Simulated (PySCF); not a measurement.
# C18F9N12Na3: excited-state calculation

- system: C18F9N12Na3
- method: TDA CAM-B3LYP/def2-SVP, vertical, gas phase, core orbitals frozen in the response, virtual orbitals cut by energy (PySCF 2.14.0)

The geometry comes from this level: GFN2-xTB.

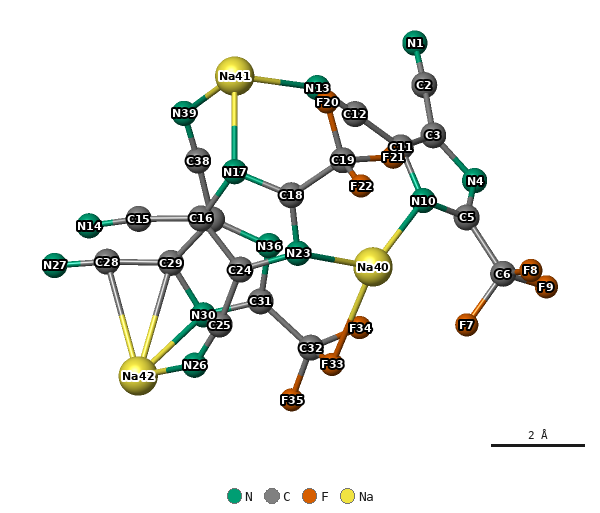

The structure as given in the input (ball-and-stick view, seen at a tilt; atoms are numbered from 1 in the order of the input). Sticks mark near contacts.

## Results in brief

| quantity | value |
| --- | --- |
| outcome | converged |
| total energy | −2725.869003 hartree |
| HOMO | −8.17 eV |
| LUMO | −1.60 eV |
| dipole moment | 10.67 D |
| mean polarisability | 240.00 a.u. |
| lowest singlet excitation | 4.94 eV |
| hardware | 4 CPU threads, shared host |
| wall time | 3 min (CPU time 11 min) |
| peak memory | 2.9 GiB |

## Input
```
{"job": {"kind": "uv", "basis": "def2-SVP", "grid": 1, "kgrid": 0, "vcut": 1.5, "nstates": 6, "ntriplets": 2, "tda": true, "delta": [], "pop": true, "xc": "CAM-B3LYP"}, "charge": 0, "multiplicity": 1}
N      3.477055    -0.614586    -4.654119
C      2.845742    -1.180703    -3.881729
C      2.071215    -1.811118    -2.898699
N      1.630610    -3.078285    -2.955800
C      0.949935    -3.235540    -1.827347
C      0.294837    -4.490182    -1.387935
F     -1.040601    -4.321600    -1.171322
F      0.762614    -4.897696    -0.187191
F      0.415574    -5.510701    -2.221348
N      0.899079    -2.172558    -1.021900
C      1.620898    -1.232639    -1.687714
C      1.832060     0.023384    -1.154014
N      1.991865     1.053977    -0.662636
N     -2.909671     4.034462     0.601983
C     -2.224506     3.187990     0.964272
C     -1.530095     2.034270     1.343239
N     -0.248697     1.915250     1.732569
C     -0.090788     0.602630     1.916337
C      1.167427     0.028985     2.464015
F      2.130367     0.954106     2.591698
F      1.679160    -0.952990     1.706101
F      0.983812    -0.503575     3.678642
N     -1.156844    -0.151988     1.665060
C     -2.103720     0.742796     1.302233
C     -3.410249     0.532015     0.892405
N     -4.488869     0.552039     0.490289
N     -4.335364     4.044847    -2.601960
C     -3.703944     3.096770    -2.470579
C     -3.041559     1.879773    -2.277430
N     -3.714013     0.711867    -2.410688
C     -2.824155    -0.214239    -2.055186
C     -3.184173    -1.653329    -2.021204
F     -3.160629    -2.143663    -0.751330
F     -2.357428    -2.422448    -2.726729
F     -4.423501    -1.871058    -2.466463
N     -1.634739     0.240735    -1.682436
C     -1.740182     1.586398    -1.834328
C     -0.731209     2.496083    -1.524477
N      0.055284     3.279697    -1.235158
Na    -0.776565    -1.828686     0.192933
Na     1.458322     2.827227     0.445551
Na    -5.454310     1.383279    -1.309629
```

The first line tells a small driver script what to run in PySCF; the rest is the geometry in Å.

Launched with:
```bash
OMP_NUM_THREADS=4 python <driver script> task.json out
```

## Log
```
start: PBE on a coarse grid of 43774 points
cycle   1  E = -2723.0060977186  dE =  7.649e+00  |g| = 1.813e+00  |ddm| = 1.109e+01
cycle   2  E = -2719.9389241747  dE =  3.067e+00  |g| = 4.308e+00  |ddm| = 6.089e+00
cycle   3  E = -2723.3327582525  dE = -3.394e+00  |g| = 1.137e+00  |ddm| = 4.437e+00
cycle   4  E = -2723.6189782393  dE = -2.862e-01  |g| = 2.525e-01  |ddm| = 1.247e+00
cycle   5  E = -2723.6300100149  dE = -1.103e-02  |g| = 1.146e-01  |ddm| = 4.013e-01
cycle   6  E = -2723.6323550930  dE = -2.345e-03  |g| = 5.828e-02  |ddm| = 1.953e-01
cycle   7  E = -2723.6330601778  dE = -7.051e-04  |g| = 2.206e-02  |ddm| = 8.923e-02
cycle   8  E = -2723.6331583744  dE = -9.820e-05  |g| = 7.362e-03  |ddm| = 2.693e-02
final grid: 198379 points
cycle   9  E = -2725.8637120045  dE = -2.568e-02  |g| = 1.611e-01  |ddm| = 9.410e-01
cycle  10  E = -2725.8605004320  dE =  3.212e-03  |g| = 2.137e-01  |ddm| = 3.260e-01
cycle  11  E = -2725.8686259243  dE = -8.125e-03  |g| = 4.145e-02  |ddm| = 1.994e-01
cycle  12  E = -2725.8689619805  dE = -3.361e-04  |g| = 1.336e-02  |ddm| = 4.597e-02
cycle  13  E = -2725.8689981848  dE = -3.620e-05  |g| = 3.152e-03  |ddm| = 2.044e-02
cycle  14  E = -2725.8690041385  dE = -5.954e-06  |g| = 1.207e-03  |ddm| = 6.128e-03
cycle  15  E = -2725.8690039283  dE =  2.103e-07  |g| = 4.183e-04  |ddm| = 1.904e-03
cycle  16  E = -2725.8690040496  dE = -1.213e-07  |g| = 1.952e-04  |ddm| = 7.860e-04
cycle  17  E = -2725.8690033960  dE =  6.536e-07  |g| = 5.825e-05  |ddm| = 8.812e-04
converged SCF energy = -2725.8690033960

Static polarisability (au): isotropic 240.003, principal 191.900 254.385 273.723

Singlet excitations
state   eV       nm        f      main configurations
  1   4.9428    250.8   0.00235   H->L 0.86, H-1->L 0.08
  2   5.0247    246.7   0.04414   H-1->L 0.83, H->L 0.08
  3   5.3109    233.5   0.20252   H-3->L 0.64, H->L+3 0.19
  4   5.4026    229.5   0.24585   H->L+3 0.54, H-3->L 0.19
  5   5.4671    226.8   0.03435   H->L+1 0.74, H->L+11 0.09
  6   5.5872    221.9   0.10736   H-1->L+1 0.46, H-1->L+5 0.16, H-1->L+4 0.09

Triplet excitations (Tamm-Dancoff, eV): 3.5203 3.5622
```

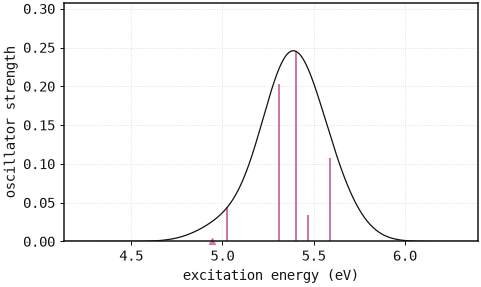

Computed excitations as sticks (degenerate states added up, dark ones marked on the axis), with a Gaussian envelope of 0.35 eV full width at half maximum, scaled to the tallest. Of the 6 states the lowest lies at 4.94 eV (f = 0.002); the strongest line is at 5.40 eV, or 229 nm (f = 0.246).

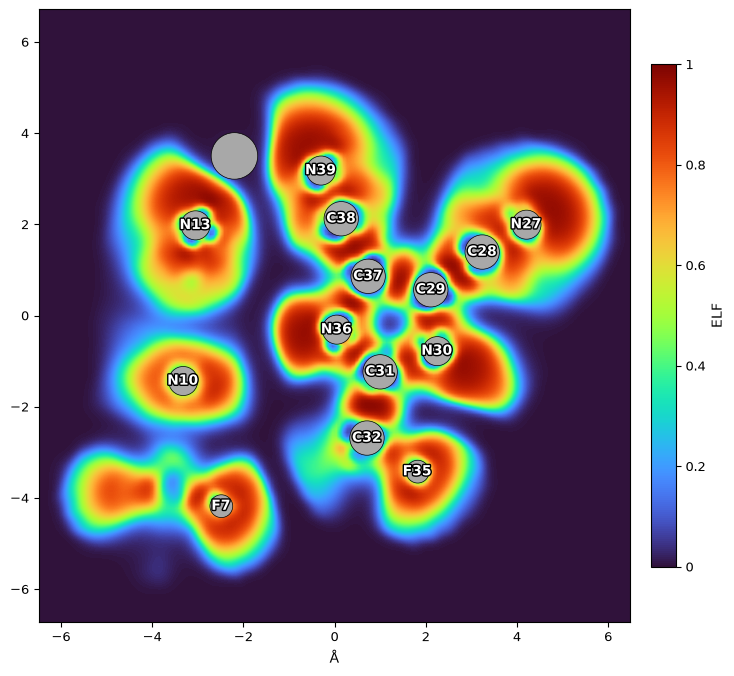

ELF on the plane of atoms C29, C37 and C38. Grey discs, where drawn, cover atomic cores. C–N (1.15 Å): the ELF peaks at about 0.85 between the atoms; a double or triple bond. C–C (1.40 Å): the ELF peaks at about 0.95 between the atoms (a covalent bond).

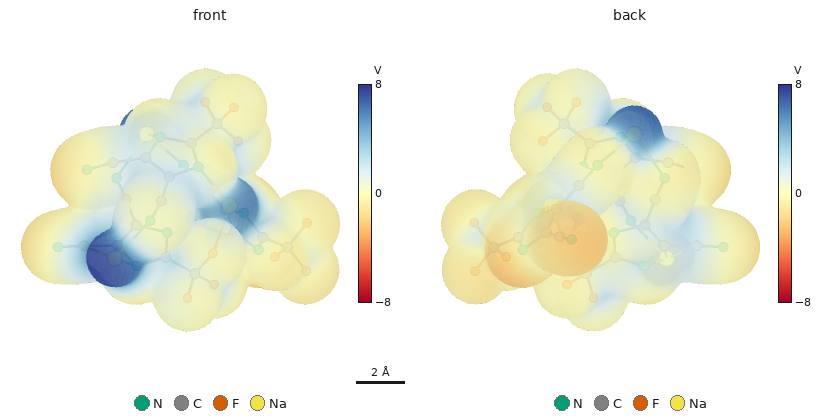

The molecular electrostatic potential painted on the density surface at 0.004 e/bohr³, seen at a tilt and from behind; the colour scale runs from red (negative) to blue (positive).

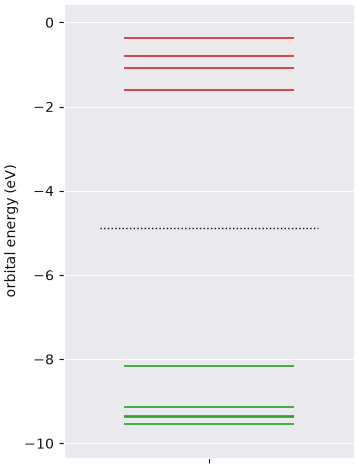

Orbital energies near the frontier; the dotted line parts filled from empty levels, and levels within 0.02 eV of each other stand side by side. Highest filled −8.17 eV, lowest empty −1.60 eV, 6.57 eV apart.

Hardware used: 4 threads of Intel Xeon 6975P-C. The machine was shared with other jobs.
